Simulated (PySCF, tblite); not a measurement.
# C₆H₁₄S: changes of charge, part 2 of 3

tblite 0.8.0 and PySCF 2.14.0. Atoms count from 0.

## Step 7: Relaxing the molecule with GFN2-xTB

This step treats C₆H₁₄S+ (doublet), labelled `CCC[S+]CCC` (the label fixes atoms and charge, not where charge and spin sit).

Job settings and geometry (Å):

```
{"job": {"kind": "relax", "xc": "GFN2-xTB", "basis": "xTB"}, "charge": 1, "multiplicity": 2}
C     -2.780800     1.022500    -0.145800
C     -1.921200    -0.049200    -0.747900
C     -1.354500    -1.051300     0.306700
S     -0.376800    -0.307400     1.620200
C      1.012900     0.393000     0.737100
C      1.891800    -0.606200    -0.006300
C      3.104200     0.059100    -0.671600
H     -3.132100     1.734100    -0.913600
H     -3.678300     0.589800     0.343200
H     -2.264400     1.601900     0.629900
H     -1.073900     0.394000    -1.278700
H     -2.477800    -0.643500    -1.481100
H     -0.811700    -1.845600    -0.169700
H     -2.195200    -1.533900     0.830300
H      1.585100     0.947100     1.500100
H      0.640100     1.172100     0.052200
H      1.310500    -1.131400    -0.756400
H      2.227700    -1.382300     0.720200
H      3.721800    -0.679300    -1.182400
H      2.801200     0.816300    -1.386000
H      3.738000     0.567900     0.086100
```

The log of the run:

```text
step      E/eV     max force
  0    -619.31503    1.271
  1    -619.38999    0.312
  2    -619.40307    0.249
  3    -619.41867    0.223
  4    -619.42468    0.160
  5    -619.42795    0.110
  6    -619.42979    0.097
  7    -619.43126    0.086
  8    -619.43202    0.053
  9    -619.43241    0.035
 10    -619.43268    0.035
 11    -619.43297    0.048
 12    -619.43333    0.041
 13    -619.43375    0.047
 14    -619.43421    0.046
 15    -619.43465    0.049
 16    -619.43506    0.049
 17    -619.43541    0.036
 18    -619.43569    0.035
 19    -619.43590    0.028
 20    -619.43603    0.026
 21    -619.43613    0.023
 22    -619.43621    0.024
 23    -619.43628    0.020
 24    -619.43634    0.019
 25    -619.43640    0.016
 26    -619.43645    0.018
 27    -619.43651    0.022
 28    -619.43660    0.029
 29    -619.43669    0.024
 30    -619.43674    0.013
 31    -619.43677    0.010
```

Step by step:

```
step  energy from step 0 (eV)  largest force (eV/Å)
   0                   0.0000                1.2711
   1                  -0.0750                0.3122
   2                  -0.0880                0.2489
   3                  -0.1036                0.2235
   4                  -0.1096                0.1602
   5                  -0.1129                0.1100
   6                  -0.1148                0.0974
   7                  -0.1162                0.0856
   8                  -0.1170                0.0532
   9                  -0.1174                0.0348
  10                  -0.1177                0.0351
  11                  -0.1179                0.0479
  12                  -0.1183                0.0413
  13                  -0.1187                0.0472
  14                  -0.1192                0.0457
  15                  -0.1196                0.0492
  16                  -0.1200                0.0487
  17                  -0.1204                0.0357
  18                  -0.1207                0.0351
  19                  -0.1209                0.0279
  20                  -0.1210                0.0260
  21                  -0.1211                0.0234
  22                  -0.1212                0.0242
  23                  -0.1213                0.0200
  24                  -0.1213                0.0190
  25                  -0.1214                0.0157
  26                  -0.1214                0.0184
  27                  -0.1215                0.0216
  28                  -0.1216                0.0291
  29                  -0.1217                0.0243
  30                  -0.1217                0.0130
  31                  -0.1217                0.0101
```

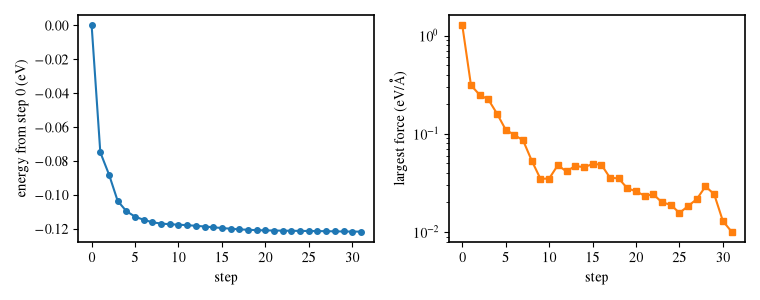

Energy and largest force along the relaxation.

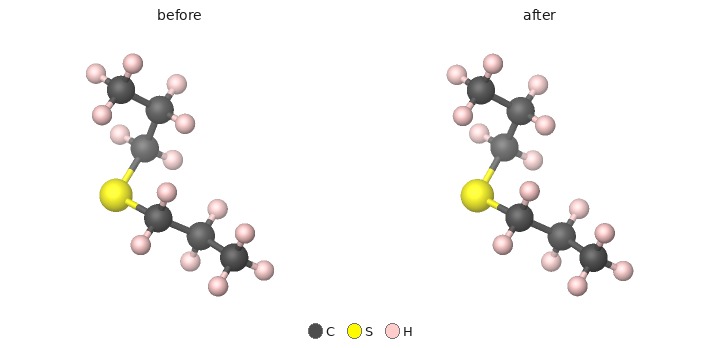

Before and after, at one scale.

Distances of close pairs at the start and the end, largest changes first:

```
  bond  before (Å)  after (Å)  change (Å)
 C1–C2       1.561      1.529      -0.033
C5–H17       1.115      1.091      -0.024
C6–H20       1.111      1.087      -0.024
 C0–H8       1.110      1.088      -0.022
C2–H12       1.074      1.093      +0.020
 C0–C1       1.500      1.519      +0.019
 C0–H7       1.104      1.087      -0.017
 C5–C6       1.535      1.518      -0.017
```

The end geometry stands in the next job.

## Step 8: Harmonic vibrations with GFN2-xTB

Job settings and geometry (Å):

```
{"job": {"kind": "ir", "xc": "GFN2-xTB", "basis": "xTB"}, "charge": 1, "multiplicity": 2}
C     -2.784974     1.009000    -0.122972
C     -1.885753    -0.044746    -0.745234
C     -1.392536    -1.032002     0.312455
S     -0.360284    -0.315902     1.603389
C      1.011478     0.412355     0.705892
C      1.894968    -0.625899    -0.012312
C      3.089927     0.068938    -0.638843
H     -3.149132     1.683495    -0.893806
H     -3.652976     0.558970     0.353987
H     -2.246875     1.581032     0.633464
H     -1.038150     0.418015    -1.253527
H     -2.445048    -0.605477    -1.496447
H     -0.806492    -1.825974    -0.157985
H     -2.235718    -1.479730     0.839859
H      1.599482     0.942385     1.455939
H      0.623449     1.128803    -0.019551
H      1.313073    -1.128161    -0.787089
H      2.234883    -1.370173     0.709333
H      3.710285    -0.671347    -1.142694
H      2.779519     0.810320    -1.370870
H      3.707385     0.553776     0.113426
```

The log of the run:

```text
mode    cm-1     km/mol
  1      21.8      0.78
  2      58.3      0.19
  3      80.5      0.30
  4     123.4      0.53
  5     183.4      0.35
  6     209.9      2.26
  7     236.3      0.89
  8     258.7      0.35
  9     314.4      3.82
 10     341.8      1.27
 11     418.1      2.17
 12     666.2     18.65
 13     720.1     16.81
 14     763.3      8.03
 15     791.4     12.55
 16     838.2      5.61
 17     870.7      2.21
 18     913.6      7.97
 19     923.5      7.71
 20     993.2     61.21
 21    1024.2     15.38
 22    1037.9     74.64
 23    1050.8    102.35
 24    1073.6     10.07
 25    1091.1      9.57
 26    1127.3      4.33
 27    1175.5      2.64
 28    1194.4     17.96
 29    1209.5     19.50
 30    1234.5     31.01
 31    1238.1      4.83
 32    1295.0     80.17
 33    1301.9      5.80
 34    1381.4     17.73
 35    1391.9     83.08
 36    1396.8     55.91
 37    1404.2     27.82
 38    1414.1     80.70
 39    1433.3    201.49
 40    1466.8     20.73
 41    1469.8     19.48
 42    1470.3      6.11
 43    1481.2     24.35
 44    2944.3      6.93
 45    2969.6     11.71
 46    2982.7      3.13
 47    2984.8     10.31
 48    2995.8     50.18
 49    3001.6      4.62
 50    3005.2      0.99
 51    3006.0      1.16
 52    3008.5     19.09
 53    3015.2     90.53
 54    3039.1      9.81
 55    3045.9     24.79
 56    3051.0     13.20
 57    3052.0     24.28
ZPE 485.636  H(298)-E 514.888  G(298)-E 391.957 kJ/mol  S 412.31 J/(mol K)
```

The strongest bands and the atoms that carry them (share of the mass-weighted mode):

```
cm⁻¹  km/mol                                   atoms
 993    61.2                      H12 22 %, H15 14 %
1038    74.6              C1 18 %, H11 17 %, H7 13 %
1051   102.3              C5 20 %, C4 16 %, H18 14 %
1295    80.2             H17 30 %, H16 25 %, C5 15 %
1392    83.1  H14 26 %, H15 23 %, H18 14 %, H19 11 %
1414    80.7            H18 43 %, H19 28 %, H20 18 %
1433   201.5               H9 40 %, H7 37 %, H8 13 %
3015    90.5                                H18 88 %
```

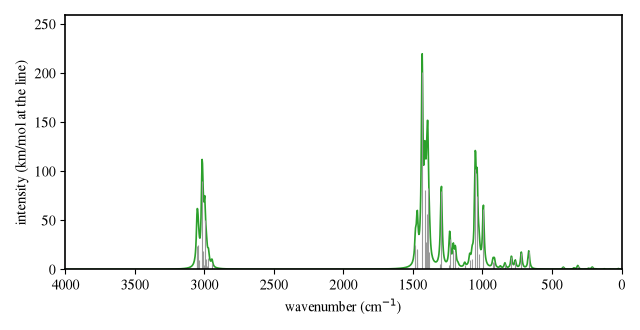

The infrared spectrum from these modes, unscaled. Lines are broadened to a width of 14 cm⁻¹ (Lorentzian).

## Step 9: Optimising the geometry at PBE0-D3(BJ)/def2-SVP

This step treats C₆H₁₄S+ (doublet), labelled `CCC[S+]CCC` (the label fixes atoms and charge, not where charge and spin sit).

Settings changed since step 8:

```diff
@@ -1,2 +1,2 @@
-{"job": {"kind": "ir", "xc": "GFN2-xTB", "basis": "xTB"}, "charge": 1, "multiplicity": 2}
+{"job": {"xc": "PBE0", "basis": "def2-SVP", "d3": "d3bj", "grid": 1, "kind": "geom"}, "charge": 1, "multiplicity": 2}
 C     -2.784974     1.009000    -0.122972
```

The log of the run:

```text
step   0  E = -634.25212805  max force = 0.013741
step   1  E = -634.25463767  max force = 0.002062
step   2  E = -634.25477708  max force = 0.000454
step   3  E = -634.25486153  max force = 0.000787
step   4  E = -634.25491139  max force = 0.000434
step   5  E = -634.25492954  max force = 0.000137
step   6  E = -634.25494396  max force = 0.000197
optimisation converged
```

Run time: 2.1 min. Hardware: 1 thread of Arm Neoverse V2, shared host; peak memory 0.73 GiB.

Step by step:

```
step  energy from step 0 (eV)  largest force component (eV/Å)
   0                   0.0000                          0.7066
   1                  -0.0683                          0.1060
   2                  -0.0721                          0.0233
   3                  -0.0744                          0.0405
   4                  -0.0757                          0.0223
   5                  -0.0762                          0.0070
   6                  -0.0766                          0.0101
```

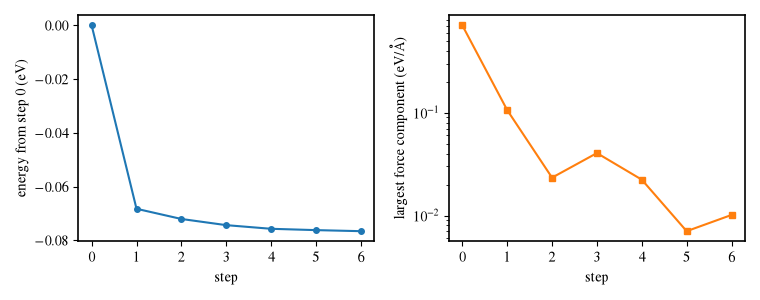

Energy and largest force along the relaxation.

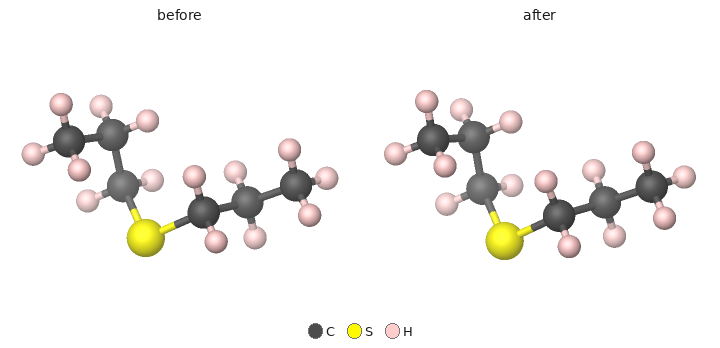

Before and after, at one scale.

Close pairs (by a distance rule), those that changed most:

```
  bond  before (Å)  after (Å)  change (Å)
C2–H12       1.093      1.109      +0.015
 C0–H9       1.090      1.104      +0.013
C6–H19       1.087      1.100      +0.013
C4–H15       1.091      1.104      +0.013
C6–H20       1.087      1.100      +0.013
 C0–H8       1.088      1.101      +0.013
 C0–H7       1.087      1.099      +0.012
C2–H13       1.091      1.102      +0.012
```

The end geometry stands in the next job.

```
                         at the end point                value
  point group (found at 0.08 Å tolerance)                   C1
rotational constants (GHz, main isotopes)  3.167, 1.128, 0.992
                                     ⟨S²⟩                0.754
```

## Step 10: Single point (C₆H₁₄S): wB97X-D3(BJ)/ma-def2-TZVP

Geometry: PBE0-D3(BJ)/def2-SVP, that of another charge or spin state.

Job settings and geometry (Å):

```
{"job": {"kind": "sp", "xc": "wB97X", "basis": "ma-def2-TZVP", "d3": "d3bj", "grid": 2}, "charge": 0, "multiplicity": 1}
C     -2.678106     0.964102    -0.234419
C     -1.838412    -0.186630    -0.762993
C     -1.389420    -1.161490     0.320840
S     -0.369852    -0.463357     1.622790
C      0.937078     0.411567     0.777800
C      1.867921    -0.522518    -0.017454
C      3.036952     0.268043    -0.584323
H     -3.022532     1.602080    -1.059823
H     -3.569905     0.601522     0.298831
H     -2.111528     1.607285     0.460954
H     -0.964107     0.176763    -1.327177
H     -2.419050    -0.789185    -1.480570
H     -0.787727    -1.995349    -0.093263
H     -2.236042    -1.609039     0.866529
H      1.479036     0.933716     1.581907
H      0.471301     1.167127     0.121420
H      1.298399    -1.000320    -0.830679
H      2.233987    -1.325956     0.641840
H      3.694635    -0.405015    -1.153476
H      2.697988     1.064015    -1.264136
H      3.640939     0.727686     0.211934
```

The log of the run:

```text
coarse grid: 16824 points
cycle   1  E = -635.5093095877  dE =  7.496e-01  |g| = 2.987e-01  |ddm| = 3.130e+00
cycle   2  E = -635.5338053785  dE = -2.450e-02  |g| = 1.700e-01  |ddm| = 6.859e-01
cycle   3  E = -635.5402012605  dE = -6.396e-03  |g| = 4.536e-02  |ddm| = 2.365e-01
cycle   4  E = -635.5407699031  dE = -5.686e-04  |g| = 1.044e-02  |ddm| = 7.079e-02
cycle   5  E = -635.5408081032  dE = -3.820e-05  |g| = 3.750e-03  |ddm| = 2.766e-02
cycle   6  E = -635.5408129772  dE = -4.874e-06  |g| = 9.564e-04  |ddm| = 9.764e-03
final grid: 154208 points
cycle   7  E = -635.5252081560  dE = -6.878e-05  |g| = 4.114e-03  |ddm| = 8.050e-02
cycle   8  E = -635.5252103004  dE = -2.144e-06  |g| = 3.084e-03  |ddm| = 1.127e-02
cycle   9  E = -635.5252124436  dE = -2.143e-06  |g| = 2.971e-04  |ddm| = 2.684e-03
cycle  10  E = -635.5252124793  dE = -3.570e-08  |g| = 1.138e-04  |ddm| = 1.473e-03
cycle  11  E = -635.5252124833  dE = -3.985e-09  |g| = 3.155e-05  |ddm| = 2.769e-04
converged SCF energy = -635.5252124833
```

Wall time 28 s (1 thread of Arm Neoverse V2, shared host); peak memory 1.6 GiB.

## Step 11: Single point (C6H14S+ (doublet), CCC[S+]CCC): wB97X-D3(BJ)/ma-def2-TZVP

Geometry: PBE0-D3(BJ)/def2-SVP.

Settings changed since step 10:

```diff
@@ -1,2 +1,2 @@
-{"job": {"kind": "sp", "xc": "wB97X", "basis": "ma-def2-TZVP", "d3": "d3bj", "grid": 2}, "charge": 0, "multiplicity": 1}
+{"job": {"kind": "sp", "xc": "wB97X", "basis": "ma-def2-TZVP", "d3": "d3bj", "grid": 2}, "charge": 1, "multiplicity": 2}
 C     -2.678106     0.964102    -0.234419
```

The log of the run:

```text
final grid: 154208 points
cycle   1  E = -635.2058997747  dE = -3.833e-02  |g| = 1.896e-01  |ddm| = 8.853e-01
cycle   2  E = -635.2161695435  dE = -1.027e-02  |g| = 1.302e-01  |ddm| = 4.091e-01
cycle   3  E = -635.2231155359  dE = -6.946e-03  |g| = 1.003e-02  |ddm| = 1.525e-01
cycle   4  E = -635.2232373548  dE = -1.218e-04  |g| = 5.655e-03  |ddm| = 2.248e-02
cycle   5  E = -635.2232901429  dE = -5.279e-05  |g| = 1.906e-03  |ddm| = 1.565e-02
cycle   6  E = -635.2233020271  dE = -1.188e-05  |g| = 8.270e-04  |ddm| = 7.320e-03
cycle   7  E = -635.2233035825  dE = -1.555e-06  |g| = 3.781e-04  |ddm| = 2.551e-03
cycle   8  E = -635.2233039293  dE = -3.468e-07  |g| = 1.309e-04  |ddm| = 1.398e-03
cycle   9  E = -635.2233039938  dE = -6.451e-08  |g| = 7.967e-05  |ddm| = 5.297e-04
cycle  10  E = -635.2233040197  dE = -2.590e-08  |g| = 5.379e-05  |ddm| = 2.704e-04
cycle  11  E = -635.2233040416  dE = -2.193e-08  |g| = 2.628e-05  |ddm| = 3.864e-04
cycle  12  E = -635.2233040461  dE = -4.466e-09  |g| = 1.469e-05  |ddm| = 1.698e-04
converged SCF energy = -635.2233040461
```

It took 59 s on 1 thread of Arm Neoverse V2, shared host; peak memory 1.8 GiB.

## Step 12: Single point (C6H14S): wB97X-D3(BJ)/ma-def2-TZVP in dimethylsulfoxide

Geometry: PBE0-D3(BJ)/def2-SVP.

Job settings and geometry (Å):

```
{"job": {"kind": "sp", "xc": "wB97X", "basis": "ma-def2-TZVP", "d3": "d3bj", "grid": 2, "solvent": "dimethylsulfoxide"}, "charge": 0, "multiplicity": 1}
C     -2.797025     1.028590    -0.140566
C     -1.910520    -0.057884    -0.724873
C     -1.371935    -1.043643     0.303498
S     -0.374348    -0.321972     1.640803
C      1.016167     0.396882     0.725780
C      1.902779    -0.604452     0.002450
C      3.103743     0.053238    -0.660624
H     -3.143498     1.725104    -0.918673
H     -3.687336     0.596661     0.344401
H     -2.255056     1.604581     0.624632
H     -1.066968     0.397975    -1.271786
H     -2.469391    -0.636763    -1.481019
H     -0.800519    -1.847923    -0.186291
H     -2.202646    -1.532029     0.839215
H      1.592580     0.930138     1.499549
H      0.646470     1.170176     0.031213
H      1.309343    -1.137619    -0.759437
H      2.231177    -1.370880     0.723731
H      3.723906    -0.685205    -1.190763
H      2.791865     0.813479    -1.394875
H      3.745562     0.555339     0.080993
```

The log of the run:

```text
final grid: 154208 points
cycle   1  E = -635.5334757180  dE = -7.612e-04  |g| = 1.345e-02  |ddm| = 2.475e-01
cycle   2  E = -635.5335705101  dE = -9.479e-05  |g| = 7.758e-03  |ddm| = 9.467e-02
cycle   3  E = -635.5335898727  dE = -1.936e-05  |g| = 2.814e-03  |ddm| = 3.014e-02
cycle   4  E = -635.5335959523  dE = -6.080e-06  |g| = 7.263e-04  |ddm| = 3.145e-02
cycle   5  E = -635.5335963249  dE = -3.726e-07  |g| = 2.343e-04  |ddm| = 7.732e-03
cycle   6  E = -635.5335963485  dE = -2.359e-08  |g| = 5.333e-05  |ddm| = 1.204e-03
cycle   7  E = -635.5335963510  dE = -2.529e-09  |g| = 1.533e-05  |ddm| = 4.619e-04
converged SCF energy = -635.5335963510
```

Run time: 27 s. Hardware: 1 thread of Arm Neoverse V2, shared host; peak memory 1.8 GiB.

(Continued in part 3 of 3.)
